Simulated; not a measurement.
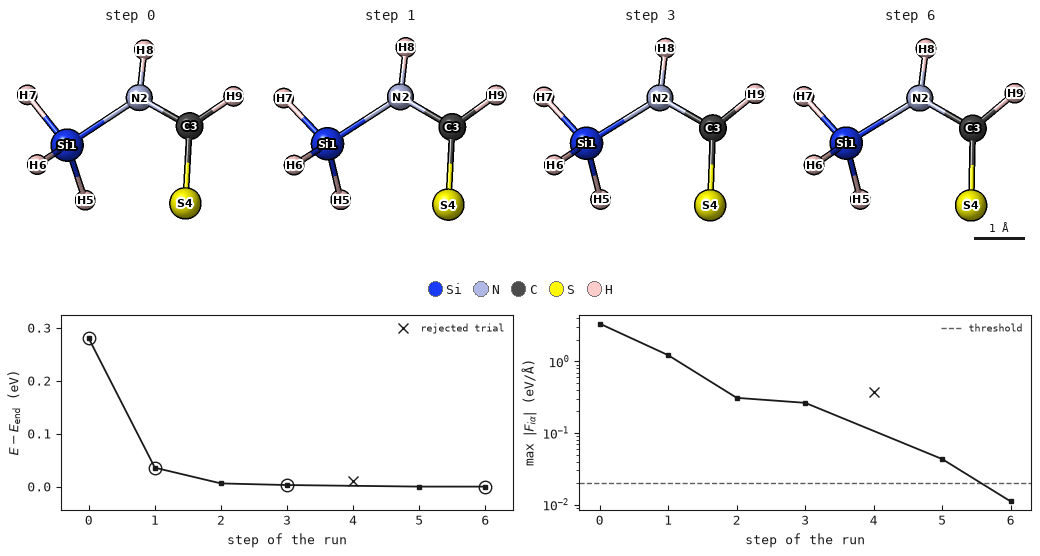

Frames of a relaxation of CH$_{5}$NSSi, marked on the history of the run. Style: ball-and-stick. Shown at a tilt.

The run prepares the start of a later molecular dynamics calculation, from a guessed geometry.

Level of theory: RKS B3LYP-D4/STO-3G.

Input
```yaml
crystal:
  periodic: [false, false, false]
  atoms:
    - { symbol: Si, position_ang: [-0.64495, 1.05007, 0.079] }
    - { symbol: "N", position_ang: [0.69485, -0.08954, 0.25528] }
    - { symbol: C, position_ang: [0.55133, -1.32799, -0.20796] }
    - { symbol: S, position_ang: [-0.83237, -1.79982, -0.92709] }
    - { symbol: H, position_ang: [-0.89319, 1.25714, -1.34002] }
    - { symbol: H, position_ang: [-1.78404, 0.54703, 0.83239] }
    - { symbol: H, position_ang: [-0.04572, 2.22852, 0.71021] }
    - { symbol: H, position_ang: [1.57212, 0.15292, 0.69128] }
    - { symbol: H, position_ang: [1.38197, -2.01833, -0.09309] }
basis:
  gaussian: { orbitals: STO-3G }
hamiltonian:
  xc: b3lyp
  dispersion: d4
relax:
  f_tol: 0.02
  max_steps: 40
```

Command:
```bash
dft run input.yaml --threads 1 --pin off --max-ram 2048MiB --backend cpu --events-out ev --progress --plain --runs-dir out
```

Question: Describe the path.

Answer: The energy falls by 0.280 eV in 5 accepted moves (6 points after the start). Largest force component: 3.4 eV/Å at the start, 0.011 eV/Å at the end. The line search rejected the trial step at point 4 of the run, counted from 0. The largest move after the best rigid fit is that of S4, 0.14 Å. Largest moves by element: S 0.14 Å, H 0.10 Å, C 0.09 Å, Si 0.05 Å, N 0.02 Å. Near-neighbour distances that change, for instance: Si1–S4 3.028 → 3.205 Å, N2–C3 1.330 → 1.408 Å, N2–H8 1.009 → 1.043 Å, C3–H9 1.086 → 1.111 Å. Bond angles that change, for instance: N2–C3–H9 118.2° → 111.2°, N2–Si1–H7 99.5° → 105.0°, S4–C3–H9 120.8° → 125.7°. The run took 20 s on 1 thread of Arm Neoverse V1, on a shared host, peak memory 0.14 GiB. From step 0 to 1: H7 moves most (0.10 Å), energy −0.244 eV. From step 1 to 3: S4 moves most (0.05 Å), energy −0.033 eV. From step 3 to 6: S and H atoms move most (0.02 Å), energy −0.003 eV.

Limits of the set-up: STO-3G is a minimal basis, so the numbers are rough.
